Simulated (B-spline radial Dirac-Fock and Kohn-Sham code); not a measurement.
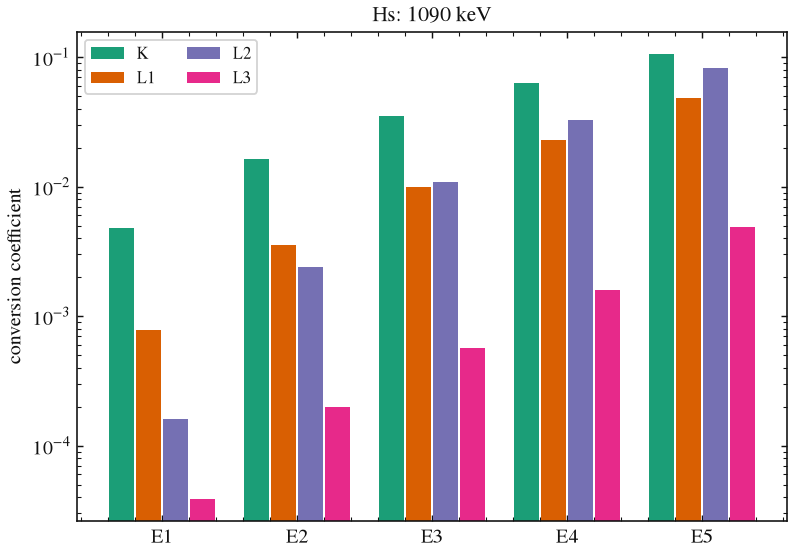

Figure. Internal conversion coefficients by shell for electric multipoles at a transition energy of 1090 keV (K and L shells). Species: hassium (Z = 108). Computed with a B-spline radial atomic code: a Dirac–Hartree–Slater potential of the neutral atom, no hole, surface-current nucleus.

The shells shown sum to 0.00579 (E1), 0.0224 (E2), 0.0570 (E3), 0.121 (E4), 0.242 (E5). The largest bar is K for E1, K for E2, K for E3, K for E4, K for E5.

Cost: the run behind this took 3.8 s of wall time on one thread of AMD EPYC 9R45 (Zen 5). The host was shared, so the time is rough.
